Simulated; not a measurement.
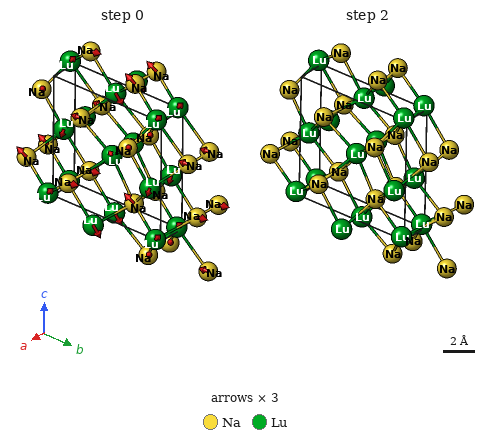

The structure of crystalline NaLu (a generated structure, set up in P1) (coarse preliminary run) before (left) and after (right) a relaxation, at one scale. The red arrows give the displacements (the part carried along by the change of the cell is left out), magnified 3 times.

The picture is a ball-and-stick view of the cell of the calculation, reduced to other axes, seen slightly off an axis. Lengths and directions refer to the drawn axes.

These are results of an electronic-structure code, DFT PBE, scalar-relativistic, plane waves, PAW, not measurements.

The input:
```yaml
crystal:
  lattice:
    - [0.0134023693, 3.2670747632, 3.1293242893]
    - [6.5189365744, 3.3246021111, -3.1600468985]
    - [-6.4603360509, 3.2391968489, -3.1282511137]
  atoms:
    - { symbol: Na, position: [0.0457895694, 0.2166488106, 0.7438026987] }
    - { symbol: Na, position: [0.5236856215, 0.7498617796, 0.7850630524] }
    - { symbol: Na, position: [0.5121597688, 0.2429324167, 0.2368388407] }
    - { symbol: Na, position: [-0.016256699, 0.7480229314, 0.2522262538] }
    - { symbol: Lu, position: [0.0258201063, 0.5400813646, 0.5392158734] }
    - { symbol: Lu, position: [0.464155391, 0.9919216159, 0.4815632554] }
    - { symbol: Lu, position: [0.5101643697, 0.4977575384, -0.0052909587] }
    - { symbol: Lu, position: [-0.0655181278, 0.0127735429, -0.0334190157] }
basis:
  ecutwfc: 420
kpoints:
  mp_grid: { grid: [6, 4, 4] }
hamiltonian:
  xc: pbe
scf:
  occupations: { method: gaussian, width: 0.2 }
  lower_state_search: "off"
output:
  forces: true
  stress: true
  eigenvalues: true
relax:
  adjacent_minimum: "off"
  f_tol: 0.025
  max_steps: 60
  cell: { stress_tol: 0.25 }
```

Run as
```bash
dft run input.yaml --threads 1 --pin off --max-ram 2048MiB --backend cpu --events-out ev --progress --plain --runs-dir out
```

Summarise the run.

The run was cut off at its time limit before the relaxation converged, so the last structure is only a point on the way. The largest move relative to the cell is that of Lu6, 0.38 Å along [−2 1 −2]. Largest moves by element: Lu 0.38 Å, Na 0.34 Å. The volume changes by −2.9 %, with a 4.524 → 4.478 Å (−1.0 %), b 7.875 → 7.734 Å (−1.8 %), c 7.971 → 7.917 Å (−0.7 %), α 110.0° → 109.1°, β 91.7° → 91.8°, γ 91.1° → 89.4°. Among the contacts that change: Na2–Lu6 3.557 → 3.172 Å, Na3–Lu8 2.917 → 3.175 Å, Na1–Lu6 2.859 → 3.108 Å, Na4–Lu8 3.578 → 3.351 Å. Among the angles between lasting bonds that change: Na1–Lu6–Na3 96.6° → 78.5°, Na2–Lu6–Na4 87.8° → 104.0°, Lu5–Na1–Lu6 91.5° → 106.0°. The space group stays P1 (No. 1). After 2 geometry steps the energy has fallen by 153 meV per atom. The largest force component goes from 0.95 to 0.71 eV/Å. The pressure goes from 0.09 to −0.03 GPa. Cost: 5.2 min on 1 thread of Intel(R) Xeon(R) Platinum 8559C (Emerald Rapids) (shared host), peak memory 1.1 GiB.
